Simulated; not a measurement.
# Calculations on C2H6BClO

**1. Relaxation**

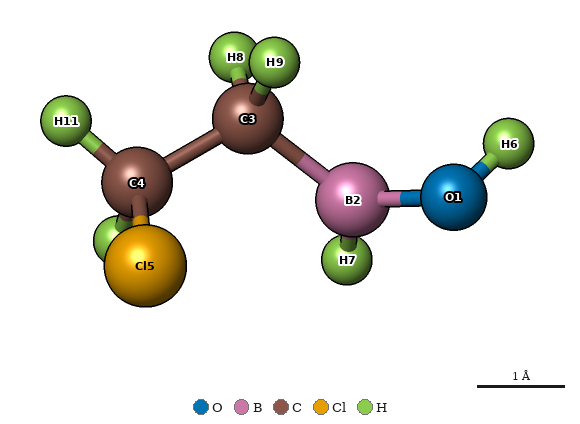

This is the input geometry for a relaxation of C2H6BClO. The picture is a ball-and-stick view, seen face on.

The run was meant to prepare an end point of a later path (torsion) calculation, from a guessed geometry; whether the relaxed structure still is that end point isn't judged here.

Level of theory: RKS PBE0-D4/def2-SVP.

Input
```yaml
crystal:
  periodic: [false, false, false]
  atoms:
    - { symbol: O, position_ang: [0.0673, 2.0026, 1.092] }
    - { symbol: B, position_ang: [-0.6414, 0.8805, 0.4905] }
    - { symbol: C, position_ang: [0.116, -0.4974, 0.3409] }
    - { symbol: C, position_ang: [0.3382, -0.9407, -1.105] }
    - { symbol: Cl, position_ang: [1.3592, 0.1056, -2.0477] }
    - { symbol: H, position_ang: [-0.1862, 2.0036, 2.046] }
    - { symbol: H, position_ang: [-1.7248, 0.9713, 0.1104] }
    - { symbol: H, position_ang: [-0.3673, -1.2518, 0.9247] }
    - { symbol: H, position_ang: [1.1662, -0.3797, 0.8401] }
    - { symbol: H, position_ang: [-0.7331, -0.9711, -1.5639] }
    - { symbol: H, position_ang: [0.6713, -1.9797, -1.1074] }
basis:
  gaussian: { orbitals: def2-SVP }
hamiltonian:
  xc: pbe0
  dispersion: d4
relax:
  f_tol: 0.015
  max_steps: 40
output:
  orbitals: {}
```

Launched with:
```bash
dft run input.yaml --threads 2 --pin off --max-ram 3072MiB --backend cpu --events-out ev --progress --plain --runs-dir out
```

> What does the optimiser find from here?

The energy falls by 28.8 kcal/mol in 10 geometry steps. Largest force component: 3.4 eV/Å at the start, 0.009 eV/Å at the end. The largest move after the best rigid fit is that of H6, 0.70 Å. By element the largest moves are H 0.70 Å, O 0.57 Å, Cl 0.27 Å, B 0.21 Å, C 0.13 Å. Some distances before and after: O1–B2 1.457 → 1.350 Å, C3–H9 1.169 → 1.102 Å, B2–H7 1.152 → 1.218 Å, C4–Cl5 1.740 → 1.799 Å. Among the angles between lasting bonds that change: C3–C4–H10 104.3° → 111.8°, B2–O1–H6 106.0° → 112.9°, Cl5–C4–H11 113.1° → 106.3°. Among other motions, groups turn about O1–B2 by about 85°, B2–C3 by about 20°. The run took 35 s on 2 threads of Arm Neoverse V1, on a shared host, peak memory 0.23 GiB.

History of the run:

```
step  E − E(0), kcal/mol  largest force component, eV/Å
   0                0.00                         3.3923
   1              -11.01                         1.6878
   2              -16.75                         2.4744
   3              -23.95                         1.0014
   4              -27.83                         0.3589
   5              -28.50                         0.1561
   6              -28.67                         0.2148
   7              -28.70                         0.1630
   8              -28.75                         0.0716
   9              -28.75                         0.0185
  10              -28.76                         0.0090
```

Final geometry:

```xyz
11

O     0.0281    1.6609    1.5505
B    -0.4681    0.8345    0.6059
C     0.2148   -0.5675    0.3810
C     0.2467   -0.9814   -1.0737
Cl    1.1238    0.2431   -2.0580
H    -0.4670    2.4823    1.6275
H    -1.4569    1.1596   -0.0266
H    -0.3807   -1.3166    0.9404
H     1.2274   -0.5840    0.8150
H    -0.7640   -1.0502   -1.5009
H     0.7613   -1.9376   -1.2405
```

After the run, drawn alike:

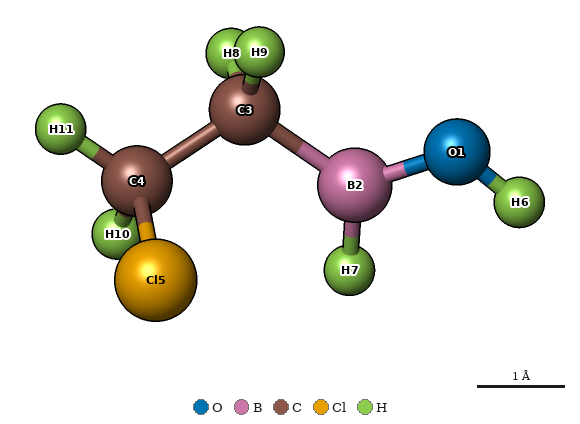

**2. Relaxation**

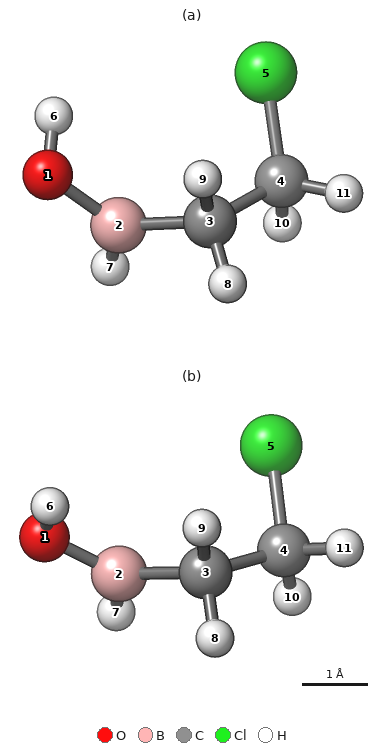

The structure of C₂H₆BClO before (top) and after (bottom) a relaxation, at one scale.

The picture is a ball-and-stick view, seen at a tilt.

The run was meant to prepare an end point of a later path (torsion) calculation, from a guessed geometry; whether the relaxed structure still is that end point isn't judged here.

Method: RKS PBE0-D4/def2-SVP. (no spin polarisation; force threshold 0.015 eV/Å; at most 40 steps)

**Summarise the run.**

The energy falls by 110.7 kJ/mol in 17 geometry steps. Largest force component: 3.5 eV/Å at the start, 0.0054 eV/Å at the end. The atom that moves furthest after the best rigid fit is H6 (1.00 Å). By element the largest moves are H 1.00 Å, Cl 0.40 Å, O 0.32 Å, B 0.24 Å, C 0.17 Å. Near-neighbour distances that change, for instance: O1–B2 1.457 → 1.347 Å, C3–H9 1.169 → 1.104 Å, B2–H7 1.152 → 1.213 Å, C4–Cl5 1.740 → 1.798 Å. Bond angles that change, for instance: C3–C4–H10 104.3° → 111.5°, B2–O1–H6 106.0° → 113.2°, Cl5–C4–H11 113.1° → 106.4°. Among other motions, groups turn about O1–B2 by about 80°.

**3. Path**

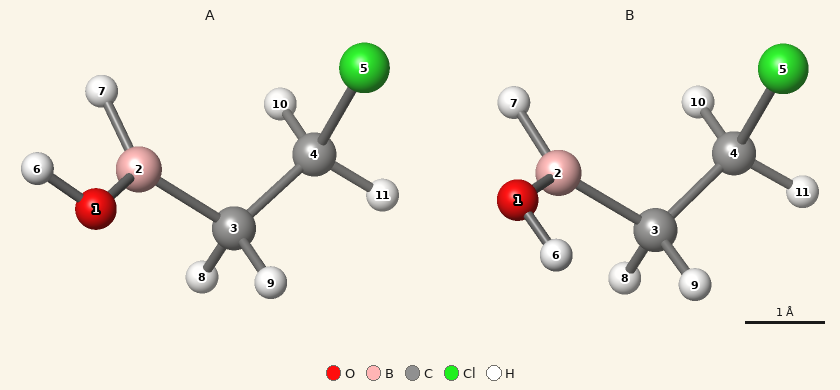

The two relaxed end points of a path for C$_{2}$H$_{6}$BClO. Style: ball-and-stick. Shown at a tilt.

Level of theory: RKS PBE0-D4/def2-SVP.

Set-up: 7 movable images; climbing image; force threshold 0.05 eV/Å; iteration limit 60.

Start:
```xyz
11

O     0.0268    1.6630    1.5482
B    -0.4709    0.8294    0.6108
C     0.2263   -0.5644    0.3791
C     0.2453   -0.9797   -1.0755
Cl    1.0952    0.2541   -2.0719
H    -0.4774    2.4784    1.6304
H    -1.4713    1.1415   -0.0098
H    -0.3529   -1.3200    0.9466
H     1.2444   -0.5679    0.8005
H    -0.7696   -1.0614   -1.4900
H     0.7695   -1.9298   -1.2475
```

End:
```xyz
11

O    -0.3692    1.9158    1.2878
B    -0.7166    0.8671    0.5169
C     0.1378   -0.4607    0.4037
C     0.2829   -0.9274   -1.0296
Cl    1.0954    0.3334   -2.0204
H     0.4839    1.8012    1.7217
H    -1.7721    0.9723   -0.0714
H    -0.4040   -1.2468    0.9656
H     1.1338   -0.3680    0.8714
H    -0.6956   -1.1053   -1.4971
H     0.8890   -1.8384   -1.1282
```

Question: What barrier does the band find between them, and by what path?

Answer: Forward barrier 0.61 eV, backward barrier 0.56 eV, with image 5 at the top; the reaction energy is +0.04 eV. The motion is a rotation about the O1–B2 bond by about 180°. No bond forms or breaks between the ends. Bond angles that change up to the highest image, for instance: B2–O1–H6 112.9° → 122.5°, O1–B2–C3 119.0° → 122.3°. The band is converged. At the top, the vibrational analysis gives one imaginary mode (791i cm⁻¹), as a transition state must have.

Energies of the converged images:

```csv
image,path (Å),E (eV)
0,0.00,0.000
1,0.27,0.003
2,0.54,0.029
3,0.80,0.184
4,1.07,0.456
5,1.34,0.606
6,1.72,0.338
7,2.09,0.065
8,2.47,0.041
```

The geometry at the top of the path:

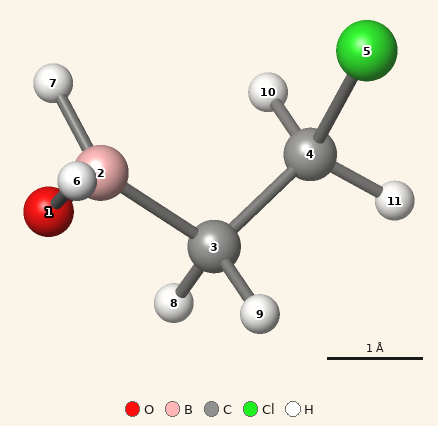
